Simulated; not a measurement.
Geometry relaxation, with input and output: CH$_{4}$AlBrCl$_{2}$ (part 2 of 2)

The same run, continued: CH$_{4}$AlBrCl$_{2}$; RKS PBE0-D4/def2-TZVP. The geometry is a transition state displaced along its imaginary mode. The reaction was set up to form Al1–Br6 and Cl2–H5 and to break Al1–Cl2 and H5–Br6 (atoms counted from 1 in the order of the input); sticks are drawn by distance alone.

Geometry of the input (Å):
```
Al -0.2535  0.2266  0.5534
Cl 2.0204  -0.1502  1.2651
C  -0.3341  0.2528  -1.3836
Cl -0.9556  1.8356  1.7239
H  1.2728  -1.0445  1.5781
Br -0.5925  -1.8459  1.5755
H  0.0740  1.1522  -1.8467
H  -1.3931  0.1942  -1.6536
H  0.1615  -0.6208  -1.8120
```

```
mean field -102776.02540874 eV, -3776.9492696791 hartree, gradient 1.4e-5 eV, S^2 0.000000; 1 other end points of the search recorded, 0 dependent functions left out
the calculation of the forces begins
reference -102776.02544104 eV, -3776.9492708660 hartree; 46, 46 occupied and 168, 168 virtual orbitals, 1584 factors
Total energy: -102776.26310824 eV, -3776.9580049745 hartree
Atom 0 at    -0.463224     0.150189     0.550522 Å, force    -0.002513    -0.000229     0.002149 eV/Å
Atom 1 at     2.065916    -0.020265     1.133492 Å, force     0.001767    -0.000890     0.000698 eV/Å
Atom 2 at    -0.375297     0.237776    -1.377225 Å, force     0.004204    -0.000519    -0.001713 eV/Å
Atom 3 at    -0.962962     1.839419     1.699121 Å, force     0.000119    -0.000654    -0.000130 eV/Å
Atom 4 at     1.709675    -1.117374     1.718688 Å, force     0.000214     0.000585     0.000003 eV/Å
Atom 5 at    -0.871654    -1.863404     1.578528 Å, force    -0.000464     0.001518    -0.000362 eV/Å
Atom 6 at     0.154429     1.134737    -1.708505 Å, force    -0.001647    -0.000360     0.000102 eV/Å
Atom 7 at    -1.383687     0.276809    -1.799614 Å, force    -0.000743    -0.000775     0.000632 eV/Å
Atom 8 at     0.126803    -0.637887    -1.795009 Å, force    -0.000938     0.001325    -0.001377 eV/Å
Dipole moment:     0.528999    -0.150537    -0.213145 e Å
```

## Trajectory as extended XYZ (Å, eV, eV/Å), 11 frames, from step=1 to step=11
```
9
Properties=species:S:1:pos:R:3:forces:R:3 step=1 energy=-102775.83464
Al   -0.2535    0.2266    0.5534   -0.5242   0.2783  -0.2379
Cl    2.0204   -0.1502    1.2651    3.2422   3.6272  -1.2152
C    -0.3341    0.2528   -1.3836   -0.0158  -0.0740   0.1522
Cl   -0.9556    1.8356    1.7239    0.1107  -0.0873  -0.0764
H     1.2728   -1.0445    1.5781   -2.0824  -3.4320   1.3815
Br   -0.5925   -1.8459    1.5755   -0.7648  -0.3529   0.0054
H     0.0740    1.1522   -1.8467    0.0349   0.0433   0.0654
H    -1.3931    0.1942   -1.6536   -0.0195   0.0030  -0.0591
H     0.1615   -0.6208   -1.8120    0.0188  -0.0055  -0.0158
9
Properties=species:S:1:pos:R:3:forces:R:3 step=2 energy=-102776.21576
Al   -0.3024    0.2093    0.5523   -0.3979  -0.1681  -0.0097
Cl    2.0566   -0.0453    1.2157    0.4214   0.5187  -0.1926
C    -0.3452    0.2451   -1.3808   -0.0167  -0.0114   0.0501
Cl   -0.9482    1.8360    1.7194    0.0614  -0.0037  -0.0184
H     1.4457   -1.1020    1.6452   -0.2026  -0.5921   0.2776
Br   -0.7557   -1.8720    1.5557    0.0866   0.2431  -0.1105
H     0.0919    1.1488   -1.8116    0.0061   0.0037   0.0397
H    -1.3969    0.2068   -1.6863    0.0360   0.0057  -0.0325
H     0.1542   -0.6266   -1.8096    0.0058   0.0042  -0.0038
9
Properties=species:S:1:pos:R:3:forces:R:3 step=3 energy=-102776.21685
Al   -0.3624    0.2172    0.5406   -0.1499  -0.2702   0.0875
Cl    2.0215   -0.0403    1.1960    0.0341  -0.6727   0.3737
C    -0.3623    0.2499   -1.3901   -0.0438   0.0362   0.0010
Cl   -0.9591    1.8595    1.7089    0.0242   0.0279  -0.0220
H     1.5940   -1.1907    1.7348    0.1570   0.8077  -0.4075
Br   -0.7690   -1.8472    1.5476   -0.0631   0.0490  -0.0251
H     0.0910    1.1560   -1.7992   -0.0112  -0.0033   0.0080
H    -1.4037    0.2153   -1.7299    0.0511   0.0159  -0.0341
H     0.1501   -0.6197   -1.8085    0.0017   0.0094   0.0184
9
Properties=species:S:1:pos:R:3:forces:R:3 step=4 energy=-102776.18977 accepted=F
Al   -0.5105    0.1129    0.5513    0.4388   0.6946  -0.0445
Cl    2.1127   -0.0351    1.1561   -0.2729  -0.2926   0.1045
C    -0.3680    0.2410   -1.3780   -0.2643  -0.1256   0.0625
Cl   -0.8529    1.8665    1.7030   -0.1160  -0.3955  -0.1447
H     1.4598   -1.0540    1.6775    0.3267   0.2036  -0.0848
Br   -0.7464   -1.9132    1.5962   -0.1600  -0.0486   0.0492
H     0.1126    1.1659   -1.7081    0.0084  -0.0419   0.1321
H    -1.3775    0.2287   -1.8027    0.0135   0.0017  -0.0742
H     0.1702   -0.6126   -1.7952    0.0259   0.0044   0.0000
9
Properties=species:S:1:pos:R:3:forces:R:3 step=5 energy=-102776.25344
Al   -0.4107    0.1765    0.5513    0.0058  -0.0451  -0.0257
Cl    2.0711   -0.0200    1.1784   -0.1622  -0.3887   0.1543
C    -0.3644    0.2414   -1.3799   -0.0790  -0.0061   0.0063
Cl   -0.9435    1.8450    1.7083   -0.0222   0.0303   0.0195
H     1.5686   -1.1340    1.6771    0.1840   0.3718  -0.1547
Br   -0.7993   -1.8629    1.5757    0.0070   0.0431  -0.0208
H     0.1220    1.1473   -1.7510   -0.0029  -0.0181   0.0261
H    -1.3910    0.2361   -1.7642    0.0575   0.0069   0.0009
H     0.1471   -0.6295   -1.7957    0.0122   0.0058  -0.0058
9
Properties=species:S:1:pos:R:3:forces:R:3 step=6 energy=-102776.25903
Al   -0.4309    0.1669    0.5497    0.0320   0.0111  -0.0335
Cl    2.0836   -0.0451    1.1557   -0.0266   0.0065  -0.0018
C    -0.3697    0.2428   -1.3811   -0.0714  -0.0083   0.0127
Cl   -0.9497    1.8443    1.7049   -0.0014  -0.0127   0.0012
H     1.5863   -1.1147    1.7045    0.0435   0.0002   0.0005
Br   -0.8005   -1.8638    1.5814   -0.0356   0.0108  -0.0019
H     0.1249    1.1505   -1.7367    0.0011  -0.0155   0.0204
H    -1.3896    0.2448   -1.7816    0.0434   0.0051   0.0100
H     0.1457   -0.6257   -1.7969    0.0150   0.0028  -0.0076
9
Properties=species:S:1:pos:R:3:forces:R:3 step=7 energy=-102776.26118
Al   -0.4482    0.1635    0.5519    0.0301   0.0049  -0.0074
Cl    2.0786   -0.0315    1.1500   -0.0188   0.0190  -0.0156
C    -0.3701    0.2401   -1.3779   -0.0585  -0.0010   0.0066
Cl   -0.9599    1.8449    1.7057   -0.0007  -0.0138  -0.0081
H     1.6291   -1.1221    1.6895    0.0214  -0.0177   0.0161
Br   -0.8260   -1.8609    1.5866   -0.0191   0.0168  -0.0120
H     0.1393    1.1432   -1.7244   -0.0004  -0.0137   0.0146
H    -1.3844    0.2552   -1.7912    0.0342   0.0030   0.0107
H     0.1415   -0.6324   -1.7902    0.0117   0.0026  -0.0049
9
Properties=species:S:1:pos:R:3:forces:R:3 step=8 energy=-102776.26267
Al   -0.4679    0.1558    0.5530    0.0150  -0.0121   0.0041
Cl    2.0696   -0.0173    1.1327   -0.0420  -0.0894   0.0444
C    -0.3729    0.2374   -1.3750   -0.0227   0.0135  -0.0110
Cl   -0.9732    1.8414    1.7030    0.0021   0.0045  -0.0031
H     1.7026   -1.1264    1.6971    0.0296   0.0916  -0.0425
Br   -0.8672   -1.8584    1.5858    0.0006   0.0035  -0.0067
H     0.1590    1.1332   -1.7075   -0.0090  -0.0163   0.0049
H    -1.3801    0.2750   -1.8025    0.0244   0.0000   0.0118
H     0.1301   -0.6407   -1.7865    0.0019   0.0046  -0.0019
9
Properties=species:S:1:pos:R:3:forces:R:3 step=9 energy=-102776.26295
Al   -0.4632    0.1554    0.5522   -0.0002  -0.0186   0.0012
Cl    2.0683   -0.0192    1.1354   -0.0075  -0.0032   0.0007
C    -0.3735    0.2376   -1.3758   -0.0093   0.0078  -0.0063
Cl   -0.9706    1.8403    1.7019    0.0023   0.0111   0.0017
H     1.7010   -1.1235    1.7015    0.0034   0.0055   0.0009
Br   -0.8664   -1.8591    1.5833    0.0006   0.0024  -0.0053
H     0.1567    1.1337   -1.7092   -0.0049  -0.0087   0.0007
H    -1.3816    0.2746   -1.8003    0.0143  -0.0001   0.0089
H     0.1293   -0.6398   -1.7891    0.0013   0.0039  -0.0026
9
Properties=species:S:1:pos:R:3:forces:R:3 step=10 energy=-102776.26303
Al   -0.4634    0.1529    0.5516   -0.0048  -0.0099   0.0017
Cl    2.0667   -0.0192    1.1339   -0.0005   0.0030  -0.0013
C    -0.3743    0.2376   -1.3762   -0.0007   0.0044  -0.0048
Cl   -0.9683    1.8397    1.7005    0.0025   0.0061   0.0009
H     1.7073   -1.1207    1.7091   -0.0003  -0.0016   0.0030
Br   -0.8699   -1.8609    1.5810    0.0007   0.0004  -0.0021
H     0.1570    1.1334   -1.7083   -0.0037  -0.0048  -0.0005
H    -1.3823    0.2768   -1.8002    0.0069  -0.0005   0.0055
H     0.1273   -0.6396   -1.7914    0.0000   0.0029  -0.0024
9
Properties=species:S:1:pos:R:3:forces:R:3 step=11 energy=-102776.26308
Al   -0.4632    0.1502    0.5505   -0.0025  -0.0002   0.0021
Cl    2.0659   -0.0203    1.1335    0.0018  -0.0009   0.0007
C    -0.3753    0.2378   -1.3772    0.0042  -0.0005  -0.0017
Cl   -0.9630    1.8394    1.6991    0.0001  -0.0007  -0.0001
H     1.7097   -1.1174    1.7187    0.0002   0.0006   0.0000
Br   -0.8717   -1.8634    1.5785   -0.0005   0.0015  -0.0004
H     0.1544    1.1347   -1.7085   -0.0016  -0.0004   0.0001
H    -1.3837    0.2768   -1.7996   -0.0007  -0.0008   0.0006
H     0.1268   -0.6379   -1.7950   -0.0009   0.0013  -0.0014
```

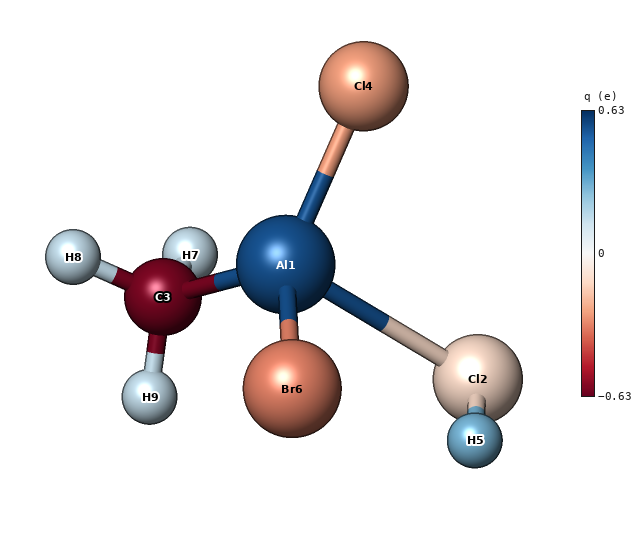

Mulliken charges, as the colour of each atom (ball-and-stick view, seen at a tilt; atoms are numbered from 1 in the order of the input). By element: Al +0.55, Cl −0.26 to −0.12, C −0.60, H +0.15 to +0.29 and Br −0.31 e.

## Key numbers

| quantity | value |
| --- | --- |
| outcome | converged |
| total energy | −102776.2631 eV |
| mean-field energy | −102776.0254 eV |
| dispersion energy | −0.2377 eV |
| SCF solution under orbital rotations | stable |
| largest force (length of the vector) at the end | 0.005 eV/Å |
| dipole moment | 2.83 D |
| wall time | 41 s (CPU time 4.5 min) |
| peak memory | 0.79 GiB |

Hardware used: 8 threads of Arm Neoverse V1. The host was shared, and the program was a development build.
